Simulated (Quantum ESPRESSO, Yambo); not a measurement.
# MoSeS (2H monolayer (Janus)): G0W0 with Yambo, start to end, part 3 of 3

How does a plane-wave GW calculation on MoSeS (2H monolayer (Janus)) run from the first input to the gap?

Quantum ESPRESSO 7.5 and Yambo 5.3.0; PBE and many-body steps on it, plane waves. Known limits of the many-body steps: not at the basis limit; no spin-orbit coupling.

So far. Step 3 (Bands along the symmetry lines): The gap is 1.560 eV, as in the run before at this level. Step 4 (Empty states on the mesh, 6×6×1 mesh, 90 bands): On this mesh the gap is 1.560 eV.

**6. Screening and self-energy, 6×6×1 mesh, 90 bands, screening to 108.8 eV**

Now the one-shot GW correction: screening in the RPA, then the self-energy of the levels asked for.

This step: G0W0 on PBE, plane waves, norm-conserving pseudopotentials.

The input, gw1.in:

```
HF_and_locXC
gw0
dyson
ppa
em1d
rim_cut
rim_w
RandQpts= 3000000
RandGvec= 100 RL
CUTGeo= "slab z"
RandGvecW= 9 RL
EXXRLvcs= 104 Ry
VXCRLvcs= 416 Ry
Chimod= "HARTREE"
% BndsRnXp
 1 | 90 |
%
NGsBlkXp= 8 Ry
% LongDrXp
 1 | 1 | 0 |
%
% GbndRnge
 1 | 90 |
%
DysSolver= "n"
ExtendOut
PPAPntXp= 27.21138 eV
% QPkrange
 1 | 1 | 21 | 24 |
 7 | 7 | 21 | 24 |
%
```

Launch:

```
OMP_NUM_THREADS=2 mpirun -n 4 yambo -F gw1.in -J gw1 -C gw1 > gw1.log
```

The program printed:

```text
 Yambo, version 5.3.0

 [02] CORE Variables Setup
 =========================

  [... cell, symmetries and grids as in the set-up ...]

  [02.05] Energies & Occupations
  ==============================

  [X] === General ===
  [X] Electronic Temperature                        :  0.000000  0.000000 [eV K]
  [X] Bosonic    Temperature                        :  0.000000  0.000000 [eV K]
  [X] Finite Temperature mode                       : no
  [X] El. density                                   :  0.30025E+24 [cm-3]
  [X] Fermi Level                                   :  1.149715 [eV]

  [X] === Gaps and Widths ===
  [X] Conduction Band Min                           :  1.559724 [eV]
  [X] Valence Band Max                              :  0.000000 [eV]
  [X] Filled Bands                                  :  22
  [X] Empty Bands                                   :   23   90
  [X] Direct Gap                                    :  1.565663 [eV]
  [X] Direct Gap localized at k                     :   7
  [X] Indirect Gap                                  :  1.559724 [eV]
  [X] Indirect Gap between kpts                     :   1   7
  [X] Last valence band width                       :  0.883112 [eV]
  [X] 1st conduction band width                     :  1.241595 [eV]

 [03] Transferred momenta grid and indexing
 ==========================================

 IBZ Q-points                                      :   7
 BZ  Q-points                                      :   36

 K/Q-points units:
 rlu = crystal or reduced units; cc = cartesian coordinates; iku = interal k-units

 Q [1]          [rlu]:  0.000000  0.000000  0.000000
 Q [2]          [rlu]:  0.37862E-16  0.16667       0.0000
 Q [3]          [rlu]:  0.75723E-16  0.33333       0.0000
 Q [4]          [rlu]: -0.11359E-15 -0.50000       0.0000
 Q [5]          [rlu]:  0.166667  0.166667  0.000000
 Q [6]          [rlu]:  0.166667  0.333333  0.000000
 Q [7]          [rlu]:  0.333333  0.333333  0.000000

 [04] Coloumb potential Random Integration (RIM)
 ===============================================

 Performing RIM of v_slab

  [04.01] RIM initialization
  ==========================

  * Diagonal components only detected *

  8 x (sBL volume)        :  0.055738 [a.u.]
  sBZ random points       :  3000000
  Points outside the sBZ  :  24001124
  RL volume               :  0.250822 [a.u.]
  Integrated volume       :  0.250811 [a.u.]

  [04.02] RIM integrals
  =====================

  Gamma point sphere radius             :  0.046200 [a.u.]
  Points outside the sphere             :  2398760
  [Int_sBZ(q=0) 1/q^2]*(Vol_sBZ)^(-1/3) =:  7.607759
                                 should be <:  7.795600

  Summary of Coulomb integrals for non-metallic bands |Q|[au] RIM/Bare

  Q [1] 0.100000E-4 0.975904 * Q [2] 0.196760 1.060845
  Q [5] 0.340798 1.039458 * Q [3] 0.393519 1.031842
  Q [6] 0.520577 1.019525 * Q [4] 0.590279 1.015691
  Q [7] 0.681596 1.011505
  Non-periodic chartesian directions : none
  Optical renormalization            :  30.23562 [au]
  Polarizability dimension           : length

 [05] Coloumb potential CutOffslab
 =================================

 Cut directionsZ
 Slab Cutoff:Z
 Symmetry test passed : yes

 [06] Dipoles
 ============

  [06.01] Setup: observables and procedures
  =========================================

  [WARNING] [x,Vnl] slows the Dipoles computation. To neglect it rename the ns.kb_pp file

 [07] Dynamic Dielectric Matrix (PPA)
 ====================================

 [WR./gw1//ndb.pp]---------------------------------------------------------------
  Brillouin Zone Q/K grids (IBZ/BZ)                :    7   36    7   36
  RL vectors                                       :  21345 [WF]
  Coulomb cutoff potential                         : slab z
  Electronic Temperature                           :  0.000000 [K]
  Bosonic    Temperature                           :  0.000000 [K]
  PPA    diel. fun.  energies                      : Perdew, Burke & Ernzerhof(X)+Perdew, Burke & Ernzerhof(C)
  wavefunctions                                    : Perdew, Burke & Ernzerhof(X)+Perdew, Burke & Ernzerhof(C)
  Global Gauge                                     : length
  X matrix size                                    :   393
  X band range                                     :    1   90
  X e/h energy range                               : -1.000000 -1.000000 [eV]
  X Time ordering                                  : R
  X Hxc Kernel                                     : HARTREE
  X Drude frequency                                :  0.000000  0.000000
  X poles                                          :  100.0000 [o/o]
  RL vectors in the sum                            :  21345
  [r,Vnl] included                                 : yes
  Field direction                                  :  0.707107E-5  0.707107E-5   0.00000
  BZ energy Double Grid                            : no
  BZ energy DbGd points                            : 0
  BZ Q point size factor                           : -1.000000
  X Optical Averaged directions                    : none

 [08] Local Exchange-Correlation + Non-Local Fock
 ================================================

 [VXC] Plane waves :  141473
 [EXS] Plane waves :  17607

 QP @ state[ 1 ] K range:  1  1
 QP @ state[ 1 ] b range:  21  24
 QP @ state[ 2 ] K range:   7   7
 QP @ state[ 2 ] b range:  21  24

 [xc] Functional : Perdew, Burke & Ernzerhof(X)+Perdew, Burke & Ernzerhof(C)
 [xc] LIBXC used to calculate xc functional
  PP Number of Atomic Species                      :  3
  NLCC RL compoments                               :  141473
  PP Number of Atomic Species                      :  3
  NLCC RL compoments                               :  141473

 [xc] E_xc :  -35.40891 [Ha]
      E_xc :  -70.81782 [Ry]

  Local XC kind (lXC) : Perdew, Burke & Ernzerhof(X)+Perdew, Burke & Ernzerhof(C)
  Non-Local XC kind (nlXC) : Hartree-Fock

  Corrections @ K [1] :  [eV]
 <21|nlXC|21> = -18.01960 -0.35093E-17 <21|lXC|21> = -16.63566  0.000000
 <22|nlXC|22> = -16.25602  0.80340E-17 <22|lXC|22> = -15.27093  0.000000
 <23|nlXC|23> = -11.36122  0.83512E-18 <23|lXC|23> = -15.76191  0.000000
 <24|nlXC|24> = -11.36121 -0.21422E-17 <24|lXC|24> = -15.76191  0.000000

  Corrections @ K [7] :  [eV]
 <21|nlXC|21> = -17.84204  0.78928E-18 <21|lXC|21> = -14.94058  0.000000
 <22|nlXC|22> = -16.80273  0.19949E-16 <22|lXC|22> = -16.37047  0.47204E-16
 <23|nlXC|23> = -13.43332  0.45083E-17 <23|lXC|23> = -17.55881  0.37763E-15
 <24|nlXC|24> = -10.74384 -0.21951E-17 <24|lXC|24> = -15.54066 -0.94408E-16

  [08.01] Hartree-Fock occupations report
  =======================================

  [Hartree-Fock] === General ===
  [Hartree-Fock] Electronic Temperature             :  0.000000  0.000000 [eV K]
  [Hartree-Fock] Bosonic    Temperature             :  0.000000  0.000000 [eV K]
  [Hartree-Fock] Finite Temperature mode            : no
  [Hartree-Fock] El. density                        :  0.30025E+24 [cm-3]
  [Hartree-Fock] Fermi Level                        :  1.149715 [eV]

  [Hartree-Fock] === Gaps and Widths ===
  [Hartree-Fock] Conduction Band Min                :  1.733087 [eV]
  [Hartree-Fock] Valence Band Max                   : -0.241155 [eV]
  [Hartree-Fock] Filled Bands                       :  22
  [Hartree-Fock] Empty Bands                        :   23   90
  [Hartree-Fock] Direct Gap                         :  2.322816 [eV]
  [Hartree-Fock] Direct Gap localized at k          :   5
  [Hartree-Fock] Indirect Gap                       :  1.974241 [eV]
  [Hartree-Fock] Indirect Gap between kpts          :   2   5
  [Hartree-Fock] Last valence band width            :  0.743933 [eV]
  [Hartree-Fock] 1st conduction band width          :  5.468923 [eV]

 [09] Dyson equation: Newton solver
 ==================================

  [09.01] RIM-W interpolation
  ===========================

  [WARNING] RIM-W works only for 2D semiconductors with slab cutoff
  Found compatible q grid: 2D
  q_min[ 1 ]:  0.16667      0.46161E-11   0.0000     [rlu]
   0.166667  0.083333  0.000000 [iku]
  q_min[ 2 ]:  0.37862E-16  0.16667       0.0000     [rlu]
   0.37862E-16  0.16667       0.0000     [iku]
  G-vectors :   9
  G-vectors loaded:   63
  Number of interpolated frequencies:  2

  Evaluating coefficients q = 0
  Evaluating coefficients q = 0

  [09.02] RIM-W integrals
  =======================

  8 x (sBL volume)        :  0.055738 [a.u.]
  sBZ random points       :  3000000
  Points outside the sBZ  :  24001124
  RL volume               :  0.250822 [a.u.]
  Integrated volume       :  0.250811 [a.u.]

  [09.03] RIM integrals
  =====================

  Comparison between head Wc = W - v averages: < Wc > [au] RIM-W/RIM

   < -Wc [Q = 1] > 0.426327E-1 0.648316E-4 * < -Wc [Q = 2] > 0.005439 0.005231
   < -Wc [Q = 3] > 0.949170E-3 0.930398E-3 * < -Wc [Q = 4] > 0.320074E-3 0.316657E-3
   < -Wc [Q = 5] > 0.001383 0.001349 * < -Wc [Q = 6] > 0.452485E-3 0.447331E-3
   < -Wc [Q = 7] > 0.215458E-3 0.214013E-3

  Comparison between head Wc = W - v averages: < Wc > [au] RIM-W/RIM

   < -Wc [G = 1,G`=0] > 0.426327E-1 0.648316E-4 * < -Wc [G = 2,G`=0] >-0.002815 0.000000
   < -Wc [G = 3,G`=0] >-0.002815 0.000000 * < -Wc [G = 4,G`=0] > 0.221519E-4  0.00000
   < -Wc [G = 5,G`=0] > 0.221502E-4  0.00000 * < -Wc [G = 6,G`=0] > 0.175567E-3  0.00000
   < -Wc [G = 7,G`=0] > 0.175567E-3  0.00000 * < -Wc [G = 8,G`=0] >-0.338459E-4  0.00000
   < -Wc [G = 9,G`=0] >-0.338454E-4  0.00000

 [10] G0W0 (W PPA)
 =================

 [  GW  ] Bands range     :    1   90
 [GW/PPA] G damping       :  0.100000 [eV]

 QP @ state[ 1 ] K range:  1  1
 QP @ state[ 1 ] b range:  21  24
 QP @ state[ 2 ] K range:   7   7
 QP @ state[ 2 ] b range:  21  24

  Sc/G bands                                       :    1   90
  Sc/G damping                                     :  0.100000 ev
  Sc bands terminator                              : no
  Sx RL components                                 :  17607

  QP @ state[ 1 ] K range                          :  1  1
  QP @ state[ 1 ] b range                          :  21  24
  QP @ state[ 2 ] K range                          :   7   7
  QP @ state[ 2 ] b range                          :  21  24
  GF energies kind                                 : Perdew, Burke & Ernzerhof(X)+Perdew, Burke & Ernzerhof(C)
  GF WF`s kind                                     : Perdew, Burke & Ernzerhof(X)+Perdew, Burke & Ernzerhof(C)
  Xs energies kind                                 : Perdew, Burke & Ernzerhof(X)+Perdew, Burke & Ernzerhof(C)
  Xs WF`s kind                                     : Perdew, Burke & Ernzerhof(X)+Perdew, Burke & Ernzerhof(C)

 [14] Game Over & Game summary
```

Hardware: 4 MPI ranks of Intel Xeon 6975P-C (Granite Rapids), shared host.

Numbers from this step:

* G0W0 gap on the points computed: 2.430 eV
* starting gap on the mesh: 1.560 eV
* k of the valence top: 0.3333, 0.3333, 0
* k of the conduction bottom: 0.3333, 0.3333, 0
* least direct G0W0 gap on the computed points: 2.430 eV
* Z at the valence top: 0.7376
* Z at the conduction bottom: 0.7319

The gap on the mesh goes from 1.56 eV to 2.43 eV, a correction of +0.87 eV.

Limits: finite bands, cutoff and mesh; no spin-orbit coupling. v1 is the top filled band, c1 the lowest empty one. Levels before and after the correction, in eV, zero at the valence-band top of each column:

```csv
,conduction bottom,valence top
Kohn-Sham,1.56,0.00
G0W0,2.43,0.00
```

```csv
,level,energy (eV)
Kohn-Sham,(0.333 0.333 0) v2,-2.089
Kohn-Sham,(0.333 0.333 0) v1,-0.006
Kohn-Sham,(0.333 0.333 0) c1,1.560
Kohn-Sham,(0.333 0.333 0) c2,2.838
G0W0,(0.333 0.333 0) v2,-2.567
G0W0,(0.333 0.333 0) v1,0.000
G0W0,(0.333 0.333 0) c1,2.430
G0W0,(0.333 0.333 0) c2,3.621
```

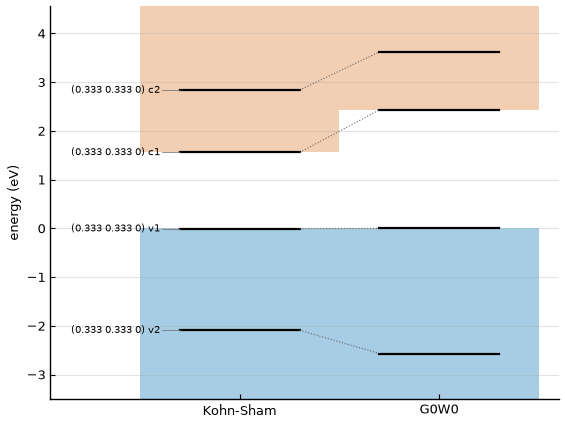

Levels before and after the correction. Shaded: valence and conduction bands.

**7. Where the time went**

Times are wall times on the hardware named with each run, good to a factor of about two.

```csv
step,time,memory (GiB)
ground state,18 s,1.4
bands along the symmetry lines,6.5 s,1.1
empty states on the mesh,8.4 s,1.1
```

**8. Outcome**

| Property | Result |
| --- | --- |
| PBE gap | 1.56 eV, indirect (only 6 meV under the direct gap) |
| G0W0 gap on the mesh | 2.43 eV |
| GW settings | 6×6×1 mesh, 90 bands, screening to 108.8 eV, Godby-Needs plasmon pole |
| known limits | not at the basis limit; no spin-orbit coupling |

G0W0 moves the gap on the mesh from 1.56 eV to 2.43 eV (+0.87 eV), with Z of 0.74 and 0.73 at the edges. Only 2 of the mesh's irreducible points were corrected, so a valley elsewhere could overtake. The dearest step here is «screening and self-energy». Against experiment, by G0W0@PBE: the direct gap of 2.43 eV lies +0.68 eV from the measured 1.755 eV (exciton, 77 K, on SiO2/Si, 2021). An exciton line or allowed optical edge lies below the quasiparticle gap by the binding energy; a forbidden edge can push the onset above it. The computed sheet is free-standing; a substrate or cover screens it further and lowers both gap and binding, while the exciton line moves little. The calculation has static nuclei and no excitons; a measured gap holds zero-point and thermal motion, which mostly lowers it. Bands and cutoff are finite, so the gap is not at the basis limit. The miss can reach some tenths of an eV and take either sign; the mesh is an error of its own. In the G0W0 run levels were corrected at 2 k points alone, so a gap called «on the mesh» is the least over those, and an edge elsewhere would be missed. The many-body steps are scalar-relativistic: spin-orbit coupling is not in them.

[Paths, hosts, dates, memory and timing lines, banners, echoed tables and standing remarks are left out of the program output.]

[Logs are printed without paths, hosts, clocks, repeated set-up lines and the standing remarks that a program may print on its own settings, such as how far it seeks lower states.]

[Runs of the session that timed out or met a known fault of the program may be left out.]

[Hosts, paths, dates, database ids (printed as entryN), source tags and the programs' standing remarks are cut or masked in the printed files.]
